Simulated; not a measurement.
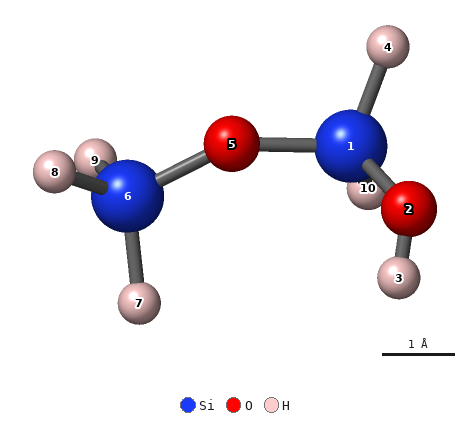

Figure 1. The starting structure (ball-and-stick view, seen at a tilt; atoms are numbered from 1 in the order of the input). Bond lengths as drawn: H–O 0.97 Å, H–Si 1.48 to 1.50 Å and O–Si 1.68 Å.

# Molecular dynamics, with input and output: Si2H6O2 (part 1 of 2)

Si2H6O2, computed with RKS B3LYP/cc-pVDZ.

It belongs to a series of runs on one base structure; here: dynamics from the start. Figures and captions count atoms from 1; the log counts them from 0 in places.

## Input file
```yaml
crystal:
  periodic: [false, false, false]
  atoms:
    - { symbol: Si, position_ang: [0.029473, -0.080647, 0.04006] }
    - { symbol: O, position_ang: [0.113234, -0.057353, 1.717639] }
    - { symbol: H, position_ang: [-0.691485, -0.312935, 2.188701] }
    - { symbol: H, position_ang: [1.417127, 0.187018, -0.410009] }
    - { symbol: O, position_ang: [-0.956525, 1.139764, -0.554448] }
    - { symbol: Si, position_ang: [-2.510023, 1.463677, -1.113177] }
    - { symbol: H, position_ang: [-3.529576, 0.782612, -0.251624] }
    - { symbol: H, position_ang: [-2.716603, 2.940209, -1.059344] }
    - { symbol: H, position_ang: [-2.665869, 0.981275, -2.520148] }
    - { symbol: H, position_ang: [-0.502754, -1.392119, -0.44855] }
basis:
  gaussian: { orbitals: cc-pVDZ }
hamiltonian:
  xc: b3lyp
md:
  timestep: 0.5
  n_steps: 150
  ensemble: nve_milne
  temperature: 1000.0
  initial_velocities: maxwell_boltzmann
  seed: 26245
```

Launch command:
```bash
dft run input.yaml --threads 1 --pin off --max-ram 2048MiB --backend cpu --events-out ev --progress --plain --runs-dir out
```

## What the program printed
```
Engine: dft, x86_64-unknown-linux-gnu
Functional definition: B3LYP
  parameter a0 = 0.2
  parameter ax = 0.72
  parameter ac = 0.81
  exchange = (1 - a0 - ax)*slater_x + ax*b88_x + a0*exact_x
  correlation = (1 - ac)*vwn_rpa_c + ac*lyp_c
999 factors; integrals over basis functions are off by at most 4.1e-4 eV
mean field evaluation 1: about -19943.2860 eV, gradient 6.7e1 eV
mean field evaluation 2: about -19924.4307 eV, gradient 1.2e2 eV
mean field evaluation 4: about -19950.8604 eV, gradient 6.3e0 eV
mean field evaluation 8: about -19950.9304 eV, gradient 1.0e-2 eV
mean field -19950.93043512 eV, -733.1831702642 hartree, gradient 2.0e-5 eV, S^2 0.000000; 0 other end points of the search recorded, 0 dependent functions left out
the calculation of the forces begins
reference -19950.93071560 eV, -733.1831805719 hartree; 25, 25 occupied and 69, 69 virtual orbitals, 999 factors
md step     0: t =     0.00 fs  T =  1000.0 K  F+E_penalty+E_count = -19950.93043512 eV  E_kin = 1.034080 eV  conserved = -19949.89635513 eV  (23 SCF iters)
these checks for a lower state are left out or cut short: starts, cluster_reference, orbital_swaps, neighbouring_geometries, increment
999 factors; integrals over basis functions are off by at most 4.4e-4 eV
mean field evaluation 16: about -19950.9060 eV, gradient 4.8e-3 eV
mean field -19950.90603037 eV, -733.1822734062 hartree, gradient 1.3e-5 eV, S^2 0.000000; 0 other end points of the search recorded, 0 dependent functions left out
the calculation of the forces begins
reference -19950.90631098 eV, -733.1822837186 hartree; 25, 25 occupied and 69, 69 virtual orbitals, 999 factors
md step     1: t =     0.50 fs  T =   976.6 K  F+E_penalty+E_count = -19950.90603037 eV  E_kin = 1.009880 eV  conserved = -19949.89615081 eV  (24 SCF iters)
[... from here on the SCF iterations and repeated set-up lines of each step are left out, up to the last step ...]
md step     2: t =     1.00 fs  T =   909.7 K  F+E_penalty+E_count = -19950.83704103 eV  E_kin = 0.940716 eV  conserved = -19949.89632454 eV  (23 SCF iters)
md step     3: t =     1.50 fs  T =   809.7 K  F+E_penalty+E_count = -19950.73370721 eV  E_kin = 0.837269 eV  conserved = -19949.89643860 eV  (23 SCF iters)
md step     4: t =     2.00 fs  T =   691.7 K  F+E_penalty+E_count = -19950.61165770 eV  E_kin = 0.715296 eV  conserved = -19949.89636178 eV  (23 SCF iters)
md step     5: t =     2.50 fs  T =   573.4 K  F+E_penalty+E_count = -19950.48930702 eV  E_kin = 0.592955 eV  conserved = -19949.89635252 eV  (25 SCF iters)
md step     6: t =     3.00 fs  T =   471.6 K  F+E_penalty+E_count = -19950.38406408 eV  E_kin = 0.487643 eV  conserved = -19949.89642106 eV  (25 SCF iters)
md step     7: t =     3.50 fs  T =   398.3 K  F+E_penalty+E_count = -19950.30822143 eV  E_kin = 0.411834 eV  conserved = -19949.89638746 eV  (25 SCF iters)
md step     8: t =     4.00 fs  T =   357.9 K  F+E_penalty+E_count = -19950.26646079 eV  E_kin = 0.370075 eV  conserved = -19949.89638542 eV  (25 SCF iters)
md step     9: t =     4.50 fs  T =   347.6 K  F+E_penalty+E_count = -19950.25577979 eV  E_kin = 0.359416 eV  conserved = -19949.89636349 eV  (25 SCF iters)
md step    10: t =     5.00 fs  T =   359.2 K  F+E_penalty+E_count = -19950.26786709 eV  E_kin = 0.371488 eV  conserved = -19949.89637955 eV  (25 SCF iters)
md step    11: t =     5.50 fs  T =   383.3 K  F+E_penalty+E_count = -19950.29274676 eV  E_kin = 0.396362 eV  conserved = -19949.89638471 eV  (25 SCF iters)
md step    12: t =     6.00 fs  T =   411.2 K  F+E_penalty+E_count = -19950.32156565 eV  E_kin = 0.425257 eV  conserved = -19949.89630888 eV  (25 SCF iters)
md step    13: t =     6.50 fs  T =   436.6 K  F+E_penalty+E_count = -19950.34785342 eV  E_kin = 0.451481 eV  conserved = -19949.89637262 eV  (25 SCF iters)
md step    14: t =     7.00 fs  T =   455.5 K  F+E_penalty+E_count = -19950.36743685 eV  E_kin = 0.471047 eV  conserved = -19949.89639031 eV  (25 SCF iters)
md step    15: t =     7.50 fs  T =   465.4 K  F+E_penalty+E_count = -19950.37751711 eV  E_kin = 0.481214 eV  conserved = -19949.89630278 eV  (25 SCF iters)
md step    16: t =     8.00 fs  T =   463.7 K  F+E_penalty+E_count = -19950.37586227 eV  E_kin = 0.479485 eV  conserved = -19949.89637719 eV  (24 SCF iters)
md step    17: t =     8.50 fs  T =   448.8 K  F+E_penalty+E_count = -19950.36051967 eV  E_kin = 0.464128 eV  conserved = -19949.89639150 eV  (24 SCF iters)
md step    18: t =     9.00 fs  T =   419.6 K  F+E_penalty+E_count = -19950.33022684 eV  E_kin = 0.433909 eV  conserved = -19949.89631742 eV  (24 SCF iters)
md step    19: t =     9.50 fs  T =   376.3 K  F+E_penalty+E_count = -19950.28549017 eV  E_kin = 0.389113 eV  conserved = -19949.89637685 eV  (25 SCF iters)
md step    20: t =    10.00 fs  T =   322.5 K  F+E_penalty+E_count = -19950.22986243 eV  E_kin = 0.333474 eV  conserved = -19949.89638829 eV  (25 SCF iters)
md step    21: t =    10.50 fs  T =   265.6 K  F+E_penalty+E_count = -19950.17100211 eV  E_kin = 0.274648 eV  conserved = -19949.89635376 eV  (25 SCF iters)
md step    22: t =    11.00 fs  T =   217.0 K  F+E_penalty+E_count = -19950.12075915 eV  E_kin = 0.224370 eV  conserved = -19949.89638871 eV  (25 SCF iters)
md step    23: t =    11.50 fs  T =   190.5 K  F+E_penalty+E_count = -19950.09340500 eV  E_kin = 0.197007 eV  conserved = -19949.89639752 eV  (25 SCF iters)
md step    24: t =    12.00 fs  T =   198.9 K  F+E_penalty+E_count = -19950.10211152 eV  E_kin = 0.205701 eV  conserved = -19949.89641002 eV  (25 SCF iters)
md step    25: t =    12.50 fs  T =   249.6 K  F+E_penalty+E_count = -19950.15448133 eV  E_kin = 0.258081 eV  conserved = -19949.89640001 eV  (23 SCF iters)
md step    26: t =    13.00 fs  T =   340.8 K  F+E_penalty+E_count = -19950.24877921 eV  E_kin = 0.352388 eV  conserved = -19949.89639134 eV  (25 SCF iters)
md step    27: t =    13.50 fs  T =   460.9 K  F+E_penalty+E_count = -19950.37304131 eV  E_kin = 0.476607 eV  conserved = -19949.89643403 eV  (25 SCF iters)
md step    28: t =    14.00 fs  T =   591.1 K  F+E_penalty+E_count = -19950.50764788 eV  E_kin = 0.611278 eV  conserved = -19949.89637001 eV  (25 SCF iters)
md step    29: t =    14.50 fs  T =   709.7 K  F+E_penalty+E_count = -19950.63025992 eV  E_kin = 0.733911 eV  conserved = -19949.89634874 eV  (25 SCF iters)
md step    30: t =    15.00 fs  T =   797.8 K  F+E_penalty+E_count = -19950.72135911 eV  E_kin = 0.824941 eV  conserved = -19949.89641848 eV  (25 SCF iters)
md step    31: t =    15.50 fs  T =   843.4 K  F+E_penalty+E_count = -19950.76843922 eV  E_kin = 0.872097 eV  conserved = -19949.89634185 eV  (25 SCF iters)
md step    32: t =    16.00 fs  T =   843.0 K  F+E_penalty+E_count = -19950.76808596 eV  E_kin = 0.871749 eV  conserved = -19949.89633647 eV  (25 SCF iters)
md step    33: t =    16.50 fs  T =   802.3 K  F+E_penalty+E_count = -19950.72600851 eV  E_kin = 0.829595 eV  conserved = -19949.89641369 eV  (25 SCF iters)
md step    34: t =    17.00 fs  T =   733.8 K  F+E_penalty+E_count = -19950.65515969 eV  E_kin = 0.758798 eV  conserved = -19949.89636188 eV  (25 SCF iters)
md step    35: t =    17.50 fs  T =   653.8 K  F+E_penalty+E_count = -19950.57247016 eV  E_kin = 0.676104 eV  conserved = -19949.89636628 eV  (25 SCF iters)
md step    36: t =    18.00 fs  T =   578.5 K  F+E_penalty+E_count = -19950.49460146 eV  E_kin = 0.598205 eV  conserved = -19949.89639672 eV  (25 SCF iters)
md step    37: t =    18.50 fs  T =   519.8 K  F+E_penalty+E_count = -19950.43386350 eV  E_kin = 0.537474 eV  conserved = -19949.89638928 eV  (25 SCF iters)
md step    38: t =    19.00 fs  T =   483.1 K  F+E_penalty+E_count = -19950.39599485 eV  E_kin = 0.499608 eV  conserved = -19949.89638695 eV  (24 SCF iters)
md step    39: t =    19.50 fs  T =   467.9 K  F+E_penalty+E_count = -19950.38023220 eV  E_kin = 0.483888 eV  conserved = -19949.89634431 eV  (25 SCF iters)
md step    40: t =    20.00 fs  T =   469.1 K  F+E_penalty+E_count = -19950.38146205 eV  E_kin = 0.485073 eV  conserved = -19949.89638875 eV  (25 SCF iters)
md step    41: t =    20.50 fs  T =   480.5 K  F+E_penalty+E_count = -19950.39324472 eV  E_kin = 0.496865 eV  conserved = -19949.89638004 eV  (25 SCF iters)
md step    42: t =    21.00 fs  T =   496.8 K  F+E_penalty+E_count = -19950.40998159 eV  E_kin = 0.513684 eV  conserved = -19949.89629753 eV  (24 SCF iters)
md step    43: t =    21.50 fs  T =   513.9 K  F+E_penalty+E_count = -19950.42784639 eV  E_kin = 0.531459 eV  conserved = -19949.89638704 eV  (24 SCF iters)
md step    44: t =    22.00 fs  T =   530.2 K  F+E_penalty+E_count = -19950.44461546 eV  E_kin = 0.548234 eV  conserved = -19949.89638179 eV  (24 SCF iters)
md step    45: t =    22.50 fs  T =   544.0 K  F+E_penalty+E_count = -19950.45879785 eV  E_kin = 0.562503 eV  conserved = -19949.89629498 eV  (24 SCF iters)
md step    46: t =    23.00 fs  T =   553.5 K  F+E_penalty+E_count = -19950.46877929 eV  E_kin = 0.572389 eV  conserved = -19949.89639027 eV  (24 SCF iters)
md step    47: t =    23.50 fs  T =   556.9 K  F+E_penalty+E_count = -19950.47222330 eV  E_kin = 0.575840 eV  conserved = -19949.89638350 eV  (24 SCF iters)
md step    48: t =    24.00 fs  T =   550.9 K  F+E_penalty+E_count = -19950.46601280 eV  E_kin = 0.569699 eV  conserved = -19949.89631399 eV  (24 SCF iters)
md step    49: t =    24.50 fs  T =   532.3 K  F+E_penalty+E_count = -19950.44685102 eV  E_kin = 0.550467 eV  conserved = -19949.89638352 eV  (24 SCF iters)
md step    50: t =    25.00 fs  T =   499.0 K  F+E_penalty+E_count = -19950.41238087 eV  E_kin = 0.516001 eV  conserved = -19949.89637986 eV  (24 SCF iters)
md step    51: t =    25.50 fs  T =   451.1 K  F+E_penalty+E_count = -19950.36283073 eV  E_kin = 0.466483 eV  conserved = -19949.89634804 eV  (24 SCF iters)
md step    52: t =    26.00 fs  T =   392.9 K  F+E_penalty+E_count = -19950.30262955 eV  E_kin = 0.406248 eV  conserved = -19949.89638139 eV  (24 SCF iters)
md step    53: t =    26.50 fs  T =   333.3 K  F+E_penalty+E_count = -19950.24108039 eV  E_kin = 0.344691 eV  conserved = -19949.89638945 eV  (24 SCF iters)
md step    54: t =    27.00 fs  T =   285.4 K  F+E_penalty+E_count = -19950.19152531 eV  E_kin = 0.295118 eV  conserved = -19949.89640741 eV  (25 SCF iters)
md step    55: t =    27.50 fs  T =   263.1 K  F+E_penalty+E_count = -19950.16841916 eV  E_kin = 0.272023 eV  conserved = -19949.89639584 eV  (24 SCF iters)
md step    56: t =    28.00 fs  T =   276.8 K  F+E_penalty+E_count = -19950.18268695 eV  E_kin = 0.286281 eV  conserved = -19949.89640559 eV  (25 SCF iters)
md step    57: t =    28.50 fs  T =   329.6 K  F+E_penalty+E_count = -19950.23725267 eV  E_kin = 0.340798 eV  conserved = -19949.89645514 eV  (25 SCF iters)
md step    58: t =    29.00 fs  T =   414.2 K  F+E_penalty+E_count = -19950.32466530 eV  E_kin = 0.428283 eV  conserved = -19949.89638279 eV  (24 SCF iters)
md step    59: t =    29.50 fs  T =   514.3 K  F+E_penalty+E_count = -19950.42821233 eV  E_kin = 0.531834 eV  conserved = -19949.89637839 eV  (24 SCF iters)
md step    60: t =    30.00 fs  T =   609.3 K  F+E_penalty+E_count = -19950.52653356 eV  E_kin = 0.630093 eV  conserved = -19949.89644057 eV  (24 SCF iters)
md step    61: t =    30.50 fs  T =   680.2 K  F+E_penalty+E_count = -19950.59976482 eV  E_kin = 0.703425 eV  conserved = -19949.89634016 eV  (24 SCF iters)
md step    62: t =    31.00 fs  T =   714.3 K  F+E_penalty+E_count = -19950.63494616 eV  E_kin = 0.738601 eV  conserved = -19949.89634548 eV  (24 SCF iters)
md step    63: t =    31.50 fs  T =   708.5 K  F+E_penalty+E_count = -19950.62907362 eV  E_kin = 0.732653 eV  conserved = -19949.89642109 eV  (24 SCF iters)
md step    64: t =    32.00 fs  T =   669.8 K  F+E_penalty+E_count = -19950.58901475 eV  E_kin = 0.692665 eV  conserved = -19949.89635006 eV  (24 SCF iters)
md step    65: t =    32.50 fs  T =   611.5 K  F+E_penalty+E_count = -19950.52871752 eV  E_kin = 0.632350 eV  conserved = -19949.89636764 eV  (24 SCF iters)
md step    66: t =    33.00 fs  T =   549.4 K  F+E_penalty+E_count = -19950.46450458 eV  E_kin = 0.568093 eV  conserved = -19949.89641139 eV  (24 SCF iters)
md step    67: t =    33.50 fs  T =   496.7 K  F+E_penalty+E_count = -19950.41005111 eV  E_kin = 0.513666 eV  conserved = -19949.89638487 eV  (24 SCF iters)
md step    68: t =    34.00 fs  T =   461.0 K  F+E_penalty+E_count = -19950.37307766 eV  E_kin = 0.476692 eV  conserved = -19949.89638583 eV  (24 SCF iters)
md step    69: t =    34.50 fs  T =   443.1 K  F+E_penalty+E_count = -19950.35458493 eV  E_kin = 0.458221 eV  conserved = -19949.89636442 eV  (24 SCF iters)
md step    70: t =    35.00 fs  T =   439.3 K  F+E_penalty+E_count = -19950.35068768 eV  E_kin = 0.454299 eV  conserved = -19949.89638823 eV  (25 SCF iters)
md step    71: t =    35.50 fs  T =   444.2 K  F+E_penalty+E_count = -19950.35575860 eV  E_kin = 0.459387 eV  conserved = -19949.89637188 eV  (25 SCF iters)
md step    72: t =    36.00 fs  T =   453.2 K  F+E_penalty+E_count = -19950.36493865 eV  E_kin = 0.468624 eV  conserved = -19949.89631514 eV  (25 SCF iters)
md step    73: t =    36.50 fs  T =   463.2 K  F+E_penalty+E_count = -19950.37536471 eV  E_kin = 0.478979 eV  conserved = -19949.89638592 eV  (25 SCF iters)
md step    74: t =    37.00 fs  T =   473.6 K  F+E_penalty+E_count = -19950.38607898 eV  E_kin = 0.489710 eV  conserved = -19949.89636896 eV  (25 SCF iters)
md step    75: t =    37.50 fs  T =   484.2 K  F+E_penalty+E_count = -19950.39705587 eV  E_kin = 0.500746 eV  conserved = -19949.89630949 eV  (25 SCF iters)
md step    76: t =    38.00 fs  T =   494.9 K  F+E_penalty+E_count = -19950.40816603 eV  E_kin = 0.511776 eV  conserved = -19949.89638963 eV  (25 SCF iters)
md step    77: t =    38.50 fs  T =   504.8 K  F+E_penalty+E_count = -19950.41839626 eV  E_kin = 0.522026 eV  conserved = -19949.89636992 eV  (25 SCF iters)
md step    78: t =    39.00 fs  T =   511.8 K  F+E_penalty+E_count = -19950.42559862 eV  E_kin = 0.529274 eV  conserved = -19949.89632418 eV  (24 SCF iters)
md step    79: t =    39.50 fs  T =   513.0 K  F+E_penalty+E_count = -19950.42681819 eV  E_kin = 0.530436 eV  conserved = -19949.89638223 eV  (25 SCF iters)
md step    80: t =    40.00 fs  T =   505.4 K  F+E_penalty+E_count = -19950.41900298 eV  E_kin = 0.522635 eV  conserved = -19949.89636798 eV  (25 SCF iters)
md step    81: t =    40.50 fs  T =   487.2 K  F+E_penalty+E_count = -19950.40012702 eV  E_kin = 0.503776 eV  conserved = -19949.89635095 eV  (25 SCF iters)
md step    82: t =    41.00 fs  T =   458.4 K  F+E_penalty+E_count = -19950.37040848 eV  E_kin = 0.474036 eV  conserved = -19949.89637259 eV  (25 SCF iters)
md step    83: t =    41.50 fs  T =   422.4 K  F+E_penalty+E_count = -19950.33316522 eV  E_kin = 0.436790 eV  conserved = -19949.89637569 eV  (25 SCF iters)
md step    84: t =    42.00 fs  T =   385.6 K  F+E_penalty+E_count = -19950.29514289 eV  E_kin = 0.398745 eV  conserved = -19949.89639765 eV  (25 SCF iters)
md step    85: t =    42.50 fs  T =   357.2 K  F+E_penalty+E_count = -19950.26572008 eV  E_kin = 0.369346 eV  conserved = -19949.89637366 eV  (25 SCF iters)
md step    86: t =    43.00 fs  T =   346.5 K  F+E_penalty+E_count = -19950.25473322 eV  E_kin = 0.358337 eV  conserved = -19949.89639594 eV  (24 SCF iters)
md step    87: t =    43.50 fs  T =   360.8 K  F+E_penalty+E_count = -19950.26951262 eV  E_kin = 0.373063 eV  conserved = -19949.89645006 eV  (25 SCF iters)
md step    88: t =    44.00 fs  T =   401.8 K  F+E_penalty+E_count = -19950.31181438 eV  E_kin = 0.415444 eV  conserved = -19949.89637064 eV  (25 SCF iters)
md step    89: t =    44.50 fs  T =   463.8 K  F+E_penalty+E_count = -19950.37596996 eV  E_kin = 0.479574 eV  conserved = -19949.89639624 eV  (25 SCF iters)
md step    90: t =    45.00 fs  T =   534.9 K  F+E_penalty+E_count = -19950.44960929 eV  E_kin = 0.553150 eV  conserved = -19949.89645934 eV  (25 SCF iters)
md step    91: t =    45.50 fs  T =   600.2 K  F+E_penalty+E_count = -19950.51698742 eV  E_kin = 0.620644 eV  conserved = -19949.89634345 eV  (24 SCF iters)
md step    92: t =    46.00 fs  T =   645.6 K  F+E_penalty+E_count = -19950.56396814 eV  E_kin = 0.667598 eV  conserved = -19949.89636977 eV  (25 SCF iters)
md step    93: t =    46.50 fs  T =   663.7 K  F+E_penalty+E_count = -19950.58271057 eV  E_kin = 0.686276 eV  conserved = -19949.89643469 eV  (25 SCF iters)
md step    94: t =    47.00 fs  T =   655.3 K  F+E_penalty+E_count = -19950.57397936 eV  E_kin = 0.677631 eV  conserved = -19949.89634869 eV  (25 SCF iters)
md step    95: t =    47.50 fs  T =   628.4 K  F+E_penalty+E_count = -19950.54623532 eV  E_kin = 0.649858 eV  conserved = -19949.89637727 eV  (25 SCF iters)
md step    96: t =    48.00 fs  T =   595.0 K  F+E_penalty+E_count = -19950.51170835 eV  E_kin = 0.615292 eV  conserved = -19949.89641617 eV  (25 SCF iters)
md step    97: t =    48.50 fs  T =   565.7 K  F+E_penalty+E_count = -19950.48137958 eV  E_kin = 0.584988 eV  conserved = -19949.89639154 eV  (25 SCF iters)
md step    98: t =    49.00 fs  T =   546.4 K  F+E_penalty+E_count = -19950.46141032 eV  E_kin = 0.565023 eV  conserved = -19949.89638756 eV  (24 SCF iters)
md step    99: t =    49.50 fs  T =   537.5 K  F+E_penalty+E_count = -19950.45216711 eV  E_kin = 0.555801 eV  conserved = -19949.89636564 eV  (25 SCF iters)
md step   100: t =    50.00 fs  T =   535.4 K  F+E_penalty+E_count = -19950.45000119 eV  E_kin = 0.553601 eV  conserved = -19949.89640046 eV  (25 SCF iters)
md step   101: t =    50.50 fs  T =   535.6 K  F+E_penalty+E_count = -19950.45025936 eV  E_kin = 0.553894 eV  conserved = -19949.89636562 eV  (25 SCF iters)
md step   102: t =    51.00 fs  T =   535.0 K  F+E_penalty+E_count = -19950.44952226 eV  E_kin = 0.553210 eV  conserved = -19949.89631208 eV  (25 SCF iters)
md step   103: t =    51.50 fs  T =   532.0 K  F+E_penalty+E_count = -19950.44657652 eV  E_kin = 0.550177 eV  conserved = -19949.89639918 eV  (25 SCF iters)
md step   104: t =    52.00 fs  T =   527.8 K  F+E_penalty+E_count = -19950.44213932 eV  E_kin = 0.545778 eV  conserved = -19949.89636180 eV  (25 SCF iters)
md step   105: t =    52.50 fs  T =   523.7 K  F+E_penalty+E_count = -19950.43782321 eV  E_kin = 0.541518 eV  conserved = -19949.89630479 eV  (25 SCF iters)
md step   106: t =    53.00 fs  T =   520.9 K  F+E_penalty+E_count = -19950.43507386 eV  E_kin = 0.538673 eV  conserved = -19949.89640061 eV  (24 SCF iters)
md step   107: t =    53.50 fs  T =   520.2 K  F+E_penalty+E_count = -19950.43431361 eV  E_kin = 0.537949 eV  conserved = -19949.89636475 eV  (24 SCF iters)
md step   108: t =    54.00 fs  T =   520.5 K  F+E_penalty+E_count = -19950.43451678 eV  E_kin = 0.538200 eV  conserved = -19949.89631707 eV  (24 SCF iters)
md step   109: t =    54.50 fs  T =   519.2 K  F+E_penalty+E_count = -19950.43327097 eV  E_kin = 0.536881 eV  conserved = -19949.89639046 eV  (24 SCF iters)
md step   110: t =    55.00 fs  T =   513.4 K  F+E_penalty+E_count = -19950.42721891 eV  E_kin = 0.530854 eV  conserved = -19949.89636453 eV  (25 SCF iters)
md step   111: t =    55.50 fs  T =   499.7 K  F+E_penalty+E_count = -19950.41302082 eV  E_kin = 0.516679 eV  conserved = -19949.89634132 eV  (25 SCF iters)
md step   112: t =    56.00 fs  T =   476.0 K  F+E_penalty+E_count = -19950.38857097 eV  E_kin = 0.492195 eV  conserved = -19949.89637644 eV  (25 SCF iters)
md step   113: t =    56.50 fs  T =   442.7 K  F+E_penalty+E_count = -19950.35411685 eV  E_kin = 0.457745 eV  conserved = -19949.89637202 eV  (25 SCF iters)
md step   114: t =    57.00 fs  T =   403.0 K  F+E_penalty+E_count = -19950.31309141 eV  E_kin = 0.416709 eV  conserved = -19949.89638213 eV  (25 SCF iters)
```

Run time: the B3LYP/cc-pVDZ dynamics run behind this (10 atoms in its input) needed 5.4 min of wall time on one thread of Intel Xeon 6975P-C (Granite Rapids), with a peak memory of 0.21 GiB. The host was shared with other jobs. The program was a development build.
